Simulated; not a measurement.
# Te: which structure wins at one pressure

Aim: bring Te in several structures (bcc, hcp, sc, simple hexagonal, beta tin) to one pressure and rank them by enthalpy. The pressure is set by scaling the first phase. Methods of the runs shown: LAPW. Companion runs by PAW are cited.

Computed with an electronic-structure code (DFT, PBE, all-electron LAPW, scalar-relativistic, unless a step's input says otherwise).

**1. The starting structure**

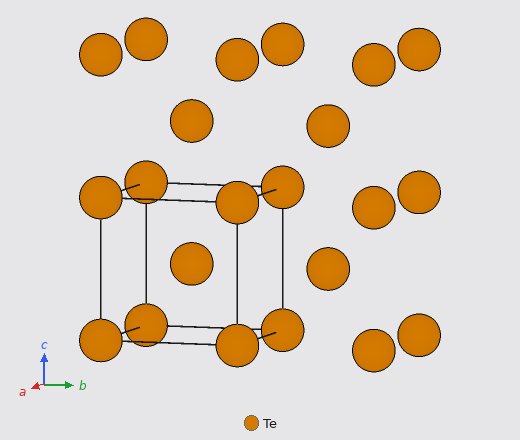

The starting structure, seen slightly off an axis (tellurium orange). 1×2×2 cells are drawn. Atoms on the faces are drawn again on the opposite ones. The cell drawn here is the conventional one.

Coordinates:

```cif
data_structure
_symmetry_space_group_name_H-M 'Im-3m'
_symmetry_Int_Tables_number 229
_cell_length_a 3.8189
_cell_length_b 3.8189
_cell_length_c 3.8189
_cell_angle_alpha 90.000
_cell_angle_beta 90.000
_cell_angle_gamma 90.000
_cell_volume 55.69
loop_
_atom_site_label
_atom_site_type_symbol
_atom_site_symmetry_multiplicity
_atom_site_Wyckoff_symbol
_atom_site_fract_x
_atom_site_fract_y
_atom_site_fract_z
_atom_site_occupancy
Te1 Te 2 a 0.00000 0.00000 0.00000 1
```

The file gives the conventional cell by its symmetry; the runs use the cell typed in the input.

**2. Bcc relaxed under pressure, LAPW**

The input, input.yaml:

```yaml
crystal:
  lattice:
    - [-1.9094265695, 1.9094265695, 1.9094265695]
    - [1.9094265695, -1.9094265695, 1.9094265695]
    - [1.9094265695, 1.9094265695, -1.9094265695]
  atoms:
    - { symbol: Te, position: [0.0, 0.0, 0.0] }
kpoints:
  mp_grid: { grid: [14, 14, 14] }
scf:
  occupations: { method: fermi_dirac, width: 0.08 }
hamiltonian:
  xc: pbe
  pseudopotentials: { kind: all_electron, lapw: { basis_error: 0.0005 } }
output:
  forces: true
  stress: true
  eigenvalues: true
relax:
  f_tol: 0.005
  max_steps: 12
  cell: { p_target: 1.6, stress_tol: 0.03 }
```

Launch:

```sh
dft run input.yaml --threads 1 --pin off --max-ram 3584MiB --backend cpu --events-out ev --progress --plain --runs-dir out
```

Log (excerpt; [...] marks lines left out):

```text
[...]
LAPW: plane waves up to 6.986 Å⁻¹, error target 5.0e-4 eV per atom; small_component_spin mean_spin; Te in spheres of 1.604 Å, 24 of its electrons in bands, Dirac shells []
[...]
Pseudopotentials: kind: all_electron
Pseudopotential: Te, LAPW, valence charge 24, Koelling and Harmon's equation, gaussian nucleus
Functional definition: PBE
[...]
Crystal: 1 atoms, lattice volume = 27.846 Å³
Basis set: ecut = 185.96696011525574 eV, 177 PW (Γ), exchange–correlation at level 2
Bands: 16, of which v1, the nominal top of the filled ones, is band 12 counted from 1 (11 counted from 0)
Symmetry: 48 space group operations
Space group: Im-3m (ITA 229), of the structure as read, at distance tolerance 3.0e-5 Å
k-points: 104 of 2744
[...]
SCF iter   1: F=—  HF=-184884.061105 eV  |F-HF|=—  |Δ(HF+E_count)|=         —  Δρ=6.51e-3  dr2=7.13e-3  ethr=2.98e-5  ⟨swp⟩=3.5  Hψ=12146  notcnv=0
[...]
relax step   1: F+E_penalty+E_count = -184884.06065973 eV  Δ(F+E_penalty+E_count) = +0.000e0 eV  max|allowed force component| = 0.000e0 eV/Å  Δτ_max = 0.0000 Å  P = +1.602 GPa  Ω = 27.846 Å³  (7 SCF iters, accepted)
[...]
relax step   2: F+E_penalty+E_count = -184884.06065973 eV  Δ(F+E_penalty+E_count) = -8.731e-10 eV  max|allowed force component| = 0.000e0 eV/Å  Δτ_max = 0.0000 Å  P = +1.602 GPa  Ω = 27.846 Å³  stress off target by 2.22e-3 GPa  SCF on the basis re-selected at this cell (its energy is not [...]
SCF converged after 2 iterations
Free energy (F): -184884.060660 eV
[...]
E sigma→0 (E₀):  -184884.052367 eV
Entropy (-TS):   -0.016586 eV (-16.586 meV/atom)
Fermi energy:    14.011482 eV
[...]
--- Forces (eV/Å), atoms counted from 1 ---
  atom   1  Te    -0.00000000     0.00000000    -0.00000000
[...]
--- Stress (GPa, compression-positive) ---
        1.602217      -0.000000      -0.000000
       -0.000000       1.602217       0.000000
       -0.000000       0.000000       1.602217
  P = ⅓ Tr σ = 1.6022 GPa (16.022 kbar)
--- Band table (eV; the first three rows and the last of 104) ---
  k-point 0: bands = ["-145.8749", "-95.9122", "-95.9122", "-95.9122", "-23.2507", "-23.2507", "-23.2507", "-23.2252", "-23.2252", "-0.0023", "17.1342", "17.1342", "17.1342", "24.1258", "24.2913", "24.2913"]
[...]
--- Relaxed structure (1 steps of the walk, 1 accepted, 1 SCFs on fresh bases) ---
  F+E_penalty+E_count = -184884.06065973 eV   max|allowed force component| = 0.000e0 eV/Å   (the final SCF, on the basis selected at the relaxed cell)
  cell:  # Å, volume = 27.8464 Å³
    - [-1.9094265695, 1.9094265695, 1.9094265695]
    - [1.9094265695, -1.9094265695, 1.9094265695]
    - [1.9094265695, 1.9094265695, -1.9094265695]
  atoms:
    - { symbol: Te, position: [0.0, 0.0, 0.0] }
```

It took 6.7 s on 1 thread of Intel Xeon 6975P-C (Granite Rapids), shared host; peak memory 0.32 GiB.

The steps of the relaxation:

```csv
step,energy from step 1 (eV/cell),largest force component (eV/Å),pressure (GPa),volume (Å³)
1,0.0000,0.0000,1.60,27.85
2,0.0000,0.0000,1.60,27.85
```

Step 1 is the start. Step 2 repeats the geometry before on a plane-wave basis chosen anew for that cell, so the energy can jump there without any move; the table keeps such jumps.

| input's cell | before | after | change |
| --- | --- | --- | --- |
| a (Å) | 3.307 | 3.307 | +0.0 % |
| b (Å) | 3.307 | 3.307 | +0.0 % |
| c (Å) | 3.307 | 3.307 | +0.0 % |
| volume (Å³/atom) | 27.85 | 27.85 | +0.0 % |

Read from it: pressure 1.60 GPa; no gap.

**3. Hcp relaxed under pressure, LAPW**

The input, input.yaml:

```yaml
crystal:
  lattice:
    - [3.9764415017, 0.0, 0.0]
    - [-1.9882207509, 3.4436993572, 0.0]
    - [0.0, 0.0, 4.4169660972]
  atoms:
    - { symbol: Te, position: [0.3333333333, 0.6666666667, 0.25] }
    - { symbol: Te, position: [0.6666666667, 0.3333333333, 0.75] }
kpoints:
  mp_grid: { grid: [13, 13, 7] }
scf:
  occupations: { method: fermi_dirac, width: 0.08 }
hamiltonian:
  xc: pbe
  pseudopotentials: { kind: all_electron, lapw: { basis_error: 0.0005 } }
output:
  forces: true
  stress: true
  eigenvalues: true
relax:
  f_tol: 0.005
  max_steps: 12
  cell: { p_target: 1.6, stress_tol: 0.03 }
```

Launch:

```sh
dft run input.yaml --threads 1 --pin off --max-ram 3584MiB --backend cpu --events-out ev --progress --plain --runs-dir out
```

Log (excerpt; [...] marks lines left out):

```text
[...]
LAPW: plane waves up to 7.363 Å⁻¹, error target 5.0e-4 eV per atom; small_component_spin mean_spin; Te in spheres of 1.545 Å, 24 of its electrons in bands, Dirac shells []
[...]
[... 3 set-up lines as earlier in the session ...]
[...]
Crystal: 2 atoms, lattice volume = 60.484 Å³
Basis set: ecut = 206.57598225165498 eV, 407 PW (Γ), exchange–correlation at level 2
Bands: 29, of which v1, the nominal top of the filled ones, is band 24 counted from 1 (23 counted from 0)
Symmetry: 24 space group operations
Space group: P63/mmc (ITA 194), of the structure as read, at distance tolerance 3.9e-5 Å
k-points: 84 of 1183
[...]
SCF iter   1: F=—  HF=-369768.380590 eV  |F-HF|=—  |Δ(HF+E_count)|=         —  Δρ=7.30e-3  dr2=2.08e-2  ethr=4.31e-5  ⟨swp⟩=3.0  Hψ=17277  notcnv=0
[...]
Fermi energy:    12.631701 eV
[...]
--- Forces (eV/Å), atoms counted from 1 ---
  atom   1  Te     0.00000000    -0.00000000     0.00000000
  atom   2  Te    -0.00000000     0.00000000     0.00000000
[...]
--- Stress (GPa, compression-positive) ---
        1.583981      -0.000000      -0.000000
        0.000000       1.583981      -0.000000
       -0.000000      -0.000000       1.584812
  P = ⅓ Tr σ = 1.5843 GPa (15.843 kbar)
--- Band table (eV; the first three rows and the last of 84) ---
[...]
--- Relaxed structure (2 steps of the walk, 2 accepted, 1 SCFs on fresh bases) ---
  F+E_penalty+E_count = -369768.38323835 eV   max|allowed force component| = 8.095e-18 eV/Å   (the final SCF, on the basis selected at the relaxed cell)
  cell:  # Å, volume = 60.4980 Å³
    - [3.9759840289718023, 2.8864094903875877e-11, 0.0]
    - [-1.9879920145108982, 3.4433031741163522, 0.0]
    - [0.0, 0.0, 4.418967935191482]
  atoms:
    - { symbol: Te, position: [0.33333333333333337, 0.6666666666666669, 0.25] }
    - { symbol: Te, position: [0.6666666666666667, 0.3333333333333334, 0.75] }
```

Run time: 23 s. Hardware: 1 thread of Intel Xeon 6975P-C (Granite Rapids), shared host; peak memory 0.47 GiB.

Step by step:

```csv
step,energy from step 1 (eV/cell),largest force component (eV/Å),pressure (GPa),volume (Å³)
1,0.0000,0.0000,1.61,60.48
2,-0.0001,0.0000,1.58,60.50
3,-0.0001,0.0000,1.58,60.50
```

Step 1 is the start. Step 3 repeats the geometry before on a plane-wave basis chosen anew for that cell, so the energy can jump there without any move; the table keeps such jumps.

| input's cell | before | after | change |
| --- | --- | --- | --- |
| a (Å) | 3.976 | 3.976 | -0.0 % |
| b (Å) | 3.976 | 3.976 | -0.0 % |
| c (Å) | 4.417 | 4.419 | +0.0 % |
| volume (Å³/atom) | 30.24 | 30.25 | +0.0 % |

Result: pressure 1.58 GPa; no gap.

**4. Sc relaxed under pressure, LAPW**

The input, input.yaml:

```yaml
crystal:
  lattice:
    - [3.1712477303, 0.0, 0.0]
    - [0.0, 3.1712477303, 0.0]
    - [0.0, 0.0, 3.1712477303]
  atoms:
    - { symbol: Te, position: [0.0, 0.0, 0.0] }
kpoints:
  mp_grid: { grid: [12, 12, 12] }
scf:
  occupations: { method: fermi_dirac, width: 0.08 }
hamiltonian:
  xc: pbe
  pseudopotentials: { kind: all_electron, lapw: { basis_error: 0.0005 } }
output:
  forces: true
  stress: true
  eigenvalues: true
relax:
  f_tol: 0.005
  max_steps: 12
  cell: { p_target: 1.6, stress_tol: 0.03 }
```

Launch:

```sh
dft run input.yaml --threads 1 --pin off --max-ram 3584MiB --backend cpu --events-out ev --progress --plain --runs-dir out
```

Log (excerpt; [...] marks lines left out):

```text
[...]
LAPW: plane waves up to 7.409 Å⁻¹, error target 5.0e-4 eV per atom; small_component_spin mean_spin; Te in spheres of 1.538 Å, 24 of its electrons in bands, Dirac shells []
[...]
[... 3 set-up lines as earlier in the session ...]
[...]
Crystal: 1 atoms, lattice volume = 31.893 Å³
Basis set: ecut = 209.1613369710851 eV, 203 PW (Γ), exchange–correlation at level 2
Bands: 16, of which v1, the nominal top of the filled ones, is band 12 counted from 1 (11 counted from 0)
[... 1 set-up line as earlier in the session ...]
Space group: Pm-3m (ITA 221), of the structure as read, at distance tolerance 3.2e-5 Å
k-points: 84 of 1728
[...]
SCF iter   1: F=—  HF=-184884.318416 eV  |F-HF|=—  |Δ(HF+E_count)|=         —  Δρ=7.85e-3  dr2=1.42e-2  ethr=5.85e-5  ⟨swp⟩=3.2  Hψ=9452  notcnv=0
[...]
Fermi energy:    11.929280 eV
[...]
--- Forces (eV/Å), atoms counted from 1 ---
  atom   1  Te    -0.00000000     0.00000000    -0.00000000
[...]
--- Stress (GPa, compression-positive) ---
        1.601881       0.000000       0.000000
        0.000000       1.601881       0.000000
        0.000000       0.000000       1.601881
  P = ⅓ Tr σ = 1.6019 GPa (16.019 kbar)
--- Band table (eV; the first three rows and the last of 84) ---
  k-point 0: bands = ["-148.1137", "-98.1514", "-98.1514", "-98.1514", "-25.5224", "-25.5224", "-25.4591", "-25.4591", "-25.4591", "-1.8955", "13.1177", "13.1177", "13.1177", "18.0138", "18.0138", "18.4982"]
[...]
--- Relaxed structure (1 steps of the walk, 1 accepted, 1 SCFs on fresh bases) ---
  F+E_penalty+E_count = -184884.32292195 eV   max|allowed force component| = 0.000e0 eV/Å   (the final SCF, on the basis selected at the relaxed cell)
  cell:  # Å, volume = 31.8926 Å³
    - [3.1712477303, 0.0, 0.0]
    - [0.0, 3.1712477303, 0.0]
    - [0.0, 0.0, 3.1712477303]
  atoms:
    - { symbol: Te, position: [0.0, 0.0, 0.0] }
```

Wall time 5.8 s (1 thread of Intel Xeon 6975P-C (Granite Rapids), shared host); peak memory 0.32 GiB.

Relaxation path:

```csv
step,energy from step 1 (eV/cell),largest force component (eV/Å),pressure (GPa),volume (Å³)
1,0.0000,0.0000,1.60,31.89
2,0.0000,0.0000,1.60,31.89
```

Step 1 is the start. Step 2 repeats the geometry before on a plane-wave basis chosen anew for that cell, so the energy can jump there without any move; the table keeps such jumps.

| input's cell | before | after | change |
| --- | --- | --- | --- |
| a (Å) | 3.171 | 3.171 | -0.0 % |
| b (Å) | 3.171 | 3.171 | -0.0 % |
| c (Å) | 3.171 | 3.171 | -0.0 % |
| volume (Å³/atom) | 31.89 | 31.89 | -0.0 % |

Result: pressure 1.60 GPa; no gap.

**5. Simple hexagonal relaxed under pressure, LAPW**

input.yaml: that of step 4 with these lines changed.

```diff
@@ -2,5 +2,5 @@
   lattice:
-    - [3.1712477303, 0.0, 0.0]
-    - [0.0, 3.1712477303, 0.0]
-    - [0.0, 0.0, 3.1712477303]
+    - [3.3577220681, 0.0, 0.0]
+    - [-1.678861034, 2.9078726098, 0.0]
+    - [0.0, 0.0, 3.0860473898]
   atoms:
@@ -8,3 +8,3 @@
 kpoints:
-  mp_grid: { grid: [12, 12, 12] }
+  mp_grid: { grid: [13, 13, 12] }
 scf:
```

Launch:

```sh
dft run input.yaml --threads 1 --pin off --max-ram 3584MiB --backend cpu --events-out ev --progress --plain --runs-dir out
```

Log (excerpt; [...] marks lines left out):

```text
[...]
LAPW: plane waves up to 7.691 Å⁻¹, error target 5.0e-4 eV per atom; small_component_spin mean_spin; Te in spheres of 1.497 Å, 24 of its electrons in bands, Dirac shells []
[...]
[... 3 set-up lines as earlier in the session ...]
[...]
Crystal: 1 atoms, lattice volume = 30.132 Å³
Basis set: ecut = 225.34674891844443 eV, 229 PW (Γ), exchange–correlation at level 2
Bands: 16, of which v1, the nominal top of the filled ones, is band 12 counted from 1 (11 counted from 0)
[... 1 set-up line as earlier in the session ...]
Space group: P6/mmm (ITA 191), of the structure as read, at distance tolerance 3.1e-5 Å
k-points: 147 of 2028
[...]
SCF iter   1: F=—  HF=-184884.155139 eV  |F-HF|=—  |Δ(HF+E_count)|=         —  Δρ=7.03e-3  dr2=1.12e-2  ethr=4.59e-5  ⟨swp⟩=3.2  Hψ=16643  notcnv=0
[...]
--- Forces (eV/Å), atoms counted from 1 ---
  atom   1  Te    -0.00000000    -0.00000000     0.00000000
[...]
--- Stress (GPa, compression-positive) ---
        1.613892      -0.000000       0.000000
       -0.000000       1.613892       0.000000
        0.000000       0.000000       1.603913
  P = ⅓ Tr σ = 1.6106 GPa (16.106 kbar)
--- Band table (eV; the first three rows and the last of 147) ---
  k-point 0: bands = ["-147.2345", "-97.2880", "-97.2639", "-97.2639", "-24.6651", "-24.5910", "-24.5910", "-24.5837", "-24.5837", "-1.1298", "14.5862", "14.6719", "14.6719", "19.2261", "20.4810", "22.0888"]
[...]
--- Relaxed structure (1 steps of the walk, 1 accepted, 1 SCFs on fresh bases) ---
  F+E_penalty+E_count = -184884.15609945 eV   max|allowed force component| = 0.000e0 eV/Å   (the final SCF, on the basis selected at the relaxed cell)
  cell:  # Å, volume = 30.1316 Å³
    - [3.3577220680871696, -2.886752137282255e-11, 0.0]
    - [-1.6788610340185848, 2.9078726098255454, 0.0]
    - [0.0, 0.0, 3.0860473898]
  atoms:
    - { symbol: Te, position: [0.0, 0.0, 0.0] }
```

Run time: 8.4 s. Hardware: 1 thread of Intel Xeon 6975P-C (Granite Rapids), shared host; peak memory 0.36 GiB.

Relaxation path:

```csv
step,energy from step 1 (eV/cell),largest force component (eV/Å),pressure (GPa),volume (Å³)
1,0.0000,0.0000,1.61,30.13
2,0.0000,0.0000,1.61,30.13
```

Step 1 is the start. Step 2 repeats the geometry before on a plane-wave basis chosen anew for that cell, so the energy can jump there without any move; the table keeps such jumps.

| input's cell | before | after | change |
| --- | --- | --- | --- |
| a (Å) | 3.358 | 3.358 | +0.0 % |
| b (Å) | 3.358 | 3.358 | +0.0 % |
| c (Å) | 3.086 | 3.086 | -0.0 % |
| volume (Å³/atom) | 30.13 | 30.13 | +0.0 % |

Result: pressure 1.61 GPa; no gap.

**6. Beta tin relaxed under pressure, LAPW**

The input, input.yaml:

```yaml
crystal:
  lattice:
    - [-3.1557246545, 3.1557246545, 1.5666461652]
    - [3.1557246545, -3.1557246545, 1.5666461652]
    - [3.1557246545, 3.1557246545, -1.5666461652]
  atoms:
    - { symbol: Te, position: [-0.375, -0.125, -0.25] }
    - { symbol: Te, position: [0.375, 0.125, 0.25] }
kpoints:
  mp_grid: { grid: [13, 13, 13] }
scf:
  occupations: { method: fermi_dirac, width: 0.08 }
hamiltonian:
  xc: pbe
  pseudopotentials: { kind: all_electron, lapw: { basis_error: 0.0005 } }
output:
  forces: true
  stress: true
  eigenvalues: true
relax:
  f_tol: 0.005
  max_steps: 12
  cell: { p_target: 1.6, stress_tol: 0.03 }
```

Launch:

```sh
dft run input.yaml --threads 1 --pin off --max-ram 3584MiB --backend cpu --events-out ev --progress --plain --runs-dir out
```

Log (excerpt; [...] marks lines left out):

```text
[...]
LAPW: plane waves up to 7.533 Å⁻¹, error target 5.0e-4 eV per atom; small_component_spin mean_spin; Te in spheres of 1.520 Å, 24 of its electrons in bands, Dirac shells []
[...]
[... 3 set-up lines as earlier in the session ...]
[...]
Crystal: 2 atoms, lattice volume = 62.406 Å³
Basis set: ecut = 216.20767971605585 eV, 467 PW (Γ), FFT grids on a1+a2, a2, a3, exchange–correlation at level 2
Bands: 29, of which v1, the nominal top of the filled ones, is band 24 counted from 1 (23 counted from 0)
Symmetry: 16 space group operations
Space group: I41/amd (ITA 141), of the structure as read, at distance tolerance 4.0e-5 Å
k-points: 196 of 2197
[...]
Entropy (-TS):   -0.028859 eV (-14.430 meV/atom)
Fermi energy:    12.319273 eV
[...]
--- Forces (eV/Å), atoms counted from 1 ---
  atom   1  Te     0.00000000     0.00000000     0.00000000
  atom   2  Te     0.00000000     0.00000000     0.00000000
[...]
--- Stress (GPa, compression-positive) ---
        1.599192       0.000000      -0.000000
        0.000000       1.599192       0.000000
       -0.000000       0.000000       1.627406
  P = ⅓ Tr σ = 1.6086 GPa (16.086 kbar)
--- Band table (eV; the first three rows and the last of 196) ---
[...]
--- Relaxed structure (1 steps of the walk, 1 accepted, 1 SCFs on fresh bases) ---
  F+E_penalty+E_count = -369768.30570006 eV   max|allowed force component| = 4.337e-19 eV/Å   (the final SCF, on the basis selected at the relaxed cell)
  cell:  # Å, volume = 62.4064 Å³
    - [-3.1557246545, 3.1557246545, 1.5666461652]
    - [3.1557246545, -3.1557246545, 1.5666461652]
    - [3.1557246545, 3.1557246545, -1.5666461652]
  atoms:
    - { symbol: Te, position: [-0.375, -0.125, -0.25] }
    - { symbol: Te, position: [0.375, 0.125, 0.25] }
```

Run time: 33 s. Hardware: 1 thread of Intel Xeon 6975P-C (Granite Rapids), shared host; peak memory 0.68 GiB.

The steps of the relaxation:

```csv
step,energy from step 1 (eV/cell),largest force component (eV/Å),pressure (GPa),volume (Å³)
1,0.0000,0.0000,1.61,62.41
2,0.0000,0.0000,1.61,62.41
```

Step 1 is the start. Step 2 repeats the geometry before on a plane-wave basis chosen anew for that cell, so the energy can jump there without any move; the table keeps such jumps.

| input's cell | before | after | change |
| --- | --- | --- | --- |
| a (Å) | 4.730 | 4.730 | +0.0 % |
| b (Å) | 4.730 | 4.730 | +0.0 % |
| c (Å) | 4.730 | 4.730 | +0.0 % |
| volume (Å³/atom) | 31.20 | 31.20 | +0.0 % |

Read from it: pressure 1.61 GPa; no gap.

**7. All runs together**

Rows by PAW come from runs of the same series that aren't printed here.

Enthalpy per atom, H = F + pV at p = 1.6 GPa, from each method's lowest phase:

| method | start | space group, start → end | volume (Å³/atom) | pressure (GPa) | enthalpy (meV/atom) |
| --- | --- | --- | --- | --- | --- |
| LAPW | bcc | Im-3m → Im-3m | 27.846 | 1.6 | 221.9 |
| LAPW | hcp | P6_3/mmc → P6_3/mmc | 30.249 | 1.6 | 114.9 |
| LAPW | sc | Pm-3m → Pm-3m | 31.893 | 1.6 | 0.0 |
| LAPW | simple hexagonal | P6/mmm → P6/mmm | 30.132 | 1.6 | 149.2 |
| LAPW | beta tin | I4_1/amd → I4_1/amd | 31.203 | 1.6 | 163.2 |
| PAW | bcc | Im-3m → Im-3m | 27.846 | 1.6 | 221.9 |
| PAW | hcp | P6_3/mmc → P6_3/mmc | 30.242 | 1.6 | 115.0 |
| PAW | sc | Pm-3m → Pm-3m | 31.893 | 1.6 | 0.0 |
| PAW | simple hexagonal | P6/mmm → P6/mmm | 30.132 | 1.6 | 149.2 |
| PAW | beta tin | I4_1/amd → I4_1/amd | 31.203 | 1.6 | 163.2 |

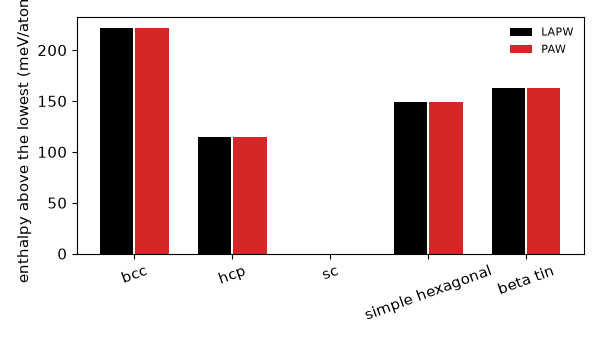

Enthalpy of each start above the lowest.

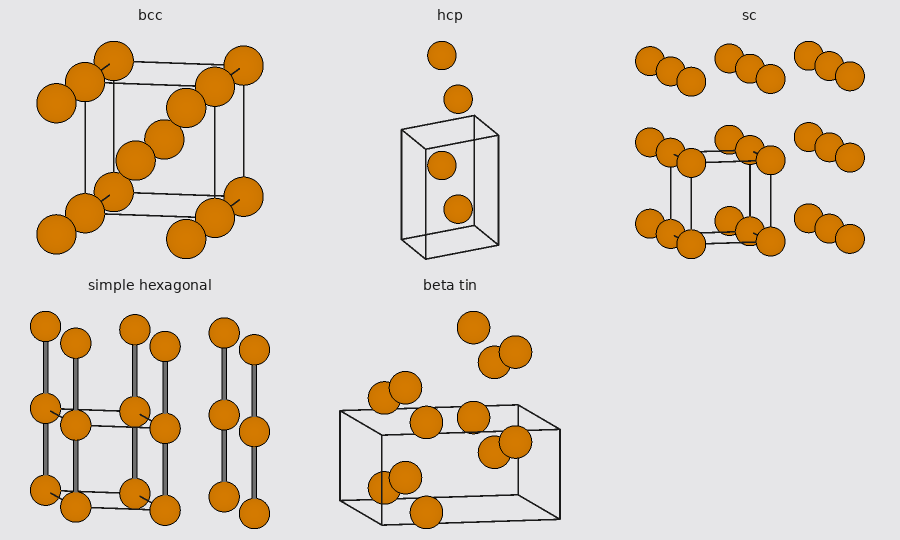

The relaxed phases, each at its own scale.

**8. Summary of results**

| quantity | value |
| --- | --- |
| pressure | 1.6 GPa |
| lowest (LAPW) | sc, 114.9 meV/atom under hcp |
| lowest (PAW) | sc, 115.0 meV/atom under hcp |

In words: By LAPW the order is sc < hcp < simple hexagonal < beta tin < bcc. By PAW the order is sc < hcp < simple hexagonal < beta tin < bcc. The methods agree on the lowest phase. Only these structures were tried, with electrons smeared by 0.08 eV and without vibrations, so the true ground state may be another. The k meshes differ between phases and weren't tested, which can move differences by some meV. The hcp start ended with c/a = 1.11, far from close packing. Spin-orbit coupling is left out, though the cell holds Te; in elements this heavy it can shift bands and gaps by tenths of an eV.
